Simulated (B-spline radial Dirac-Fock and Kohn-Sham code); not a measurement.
The actinium atom in the configuration [Rn] 6d1 7s2. The calculation used the impulse approximation on the Dirac–Fock momentum density (average of configuration) (a radial B-spline solver).

Predict the main features of the following plot. The total Compton profile J(pz).

J(0) = 14.7 a.u.⁻¹; the profile falls to half at pz ≈ 1.0 a.u. and is 5.12 at 2 a.u. and 2.87 at 4 a.u. Its area over all pz is the number of electrons, 89.

Here it is:

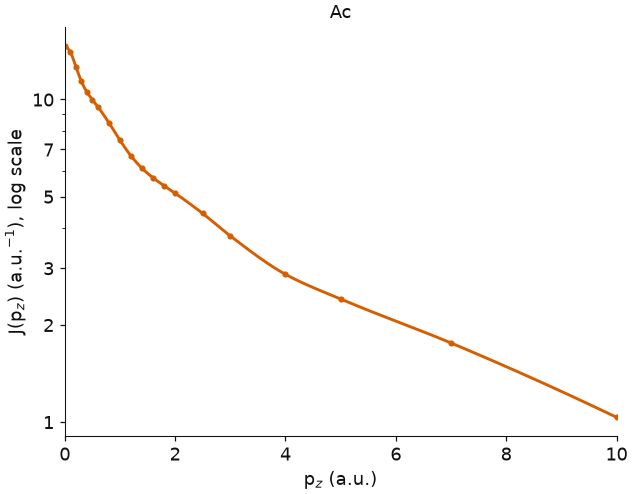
